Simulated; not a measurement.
CH8AlNO3 (SMILES C[NH2+][Al-]([OH])([OH])[OH])

```xyz
14

C    -2.6636    0.1778    2.0975
Al   -0.7654    1.2374    0.0672
N    -1.2515    0.1839    1.7104
O     0.5357    2.1463    0.7591
O    -0.3886   -0.1347   -0.9213
O    -2.1928    2.1528   -0.2781
H    -2.8336   -0.3300    3.0595
H    -3.2459   -0.3316    1.3185
H    -3.0263    1.2122    2.1487
H    -0.6587    0.5912    2.4363
H    -0.9025   -0.7597    1.5329
H     0.6260    3.0839    0.5857
H     0.2560   -0.0922   -1.6280
H    -2.7717    1.9084   -1.0007
```

Geometry: PBE0-D4/def2-SVP.

These are results of isolated molecule in a Gaussian basis; Kohn-Sham density functional theory, functional PBE0, not measurements.

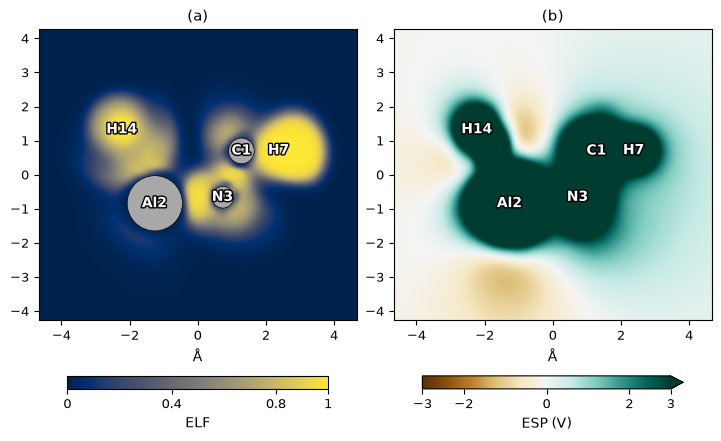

Figure 1. (a) electron localisation function; (b) molecular electrostatic potential on the plane of atoms N3, C1 and H7. Grey discs cover the atomic cores in the ELF map.

**What do the fields say about this system?**

- The plane passes through C, Al, N and H nuclei.
- C–N (1.46 Å): the ELF peaks at about 0.95 between the atoms, as expected for a shared electron pair.
- Al–N (2.01 Å): the ELF peaks at about 0.95 in the valence shell of N, 0.8 Å from its nucleus, and is about 0.75 at the midpoint.
- C–H (1.10 Å): the ELF climbs to about 1 towards the hydrogen, as it does in any bond to H; an ordinary covalent bond to hydrogen.
- In this plane, outside the dense part of the molecule, the potential is most negative (−1.2 V) near O4, which lies off the plane.

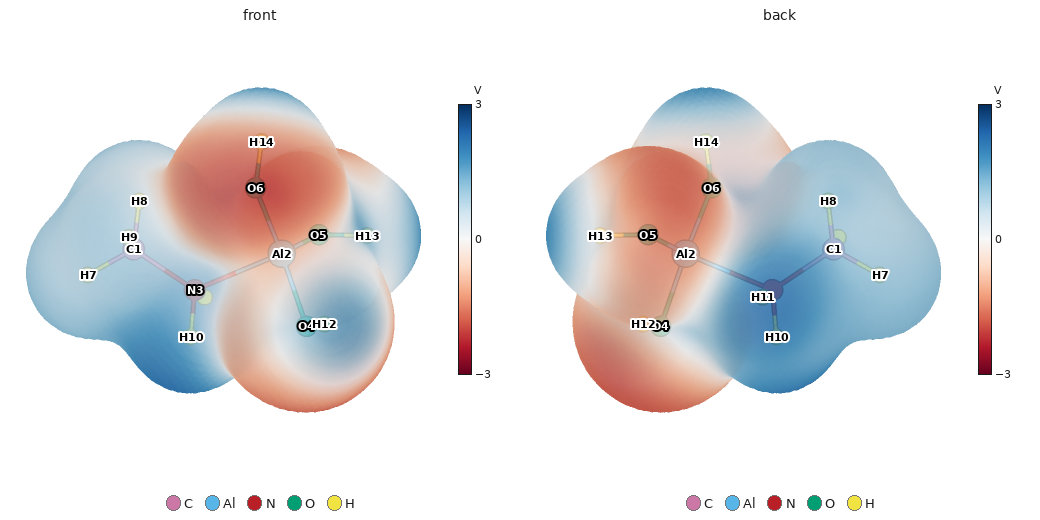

Figure 2. The molecular electrostatic potential painted on the density surface at 0.002 e/bohr³, seen from the front and from behind; the colour scale runs from red (negative) to blue (positive).

**Where is the surface potential most negative and most positive?**

The most negative region (about −2.0 V) lies over O4 and O6, the most positive (about +2.2 V) over H10 and H11.

**How polar is the molecule by this calculation?**

Its dipole moment is 3.06 D.

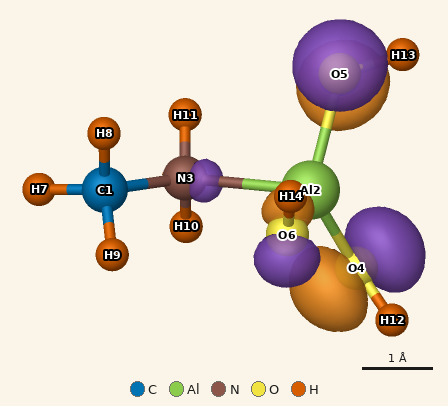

Figure 3. One frontier orbital at ±0.2 Å⁻³ᐟ² (orange and purple are the two phases), seen from one side.

**Which orbital is it: HOMO or LUMO?**

The HOMO, at −7.89 eV. By Hirshfeld shares it lies mainly on O5 (about 40 %), O4 (about 35 %) and O6 (about 10 %); largely a combination of lone pairs on O5, O4 and O6.

Run time: the run behind this (14 atoms in its input) took 8.4 s (wall time) on 2 threads of Arm Neoverse V1. Launch command: `dft run input.yaml --threads 2 --pin off --max-ram 6090MiB --events-out events.jsonl --progress --plain --runs-dir runs`. The host was shared, and the program was a development build.
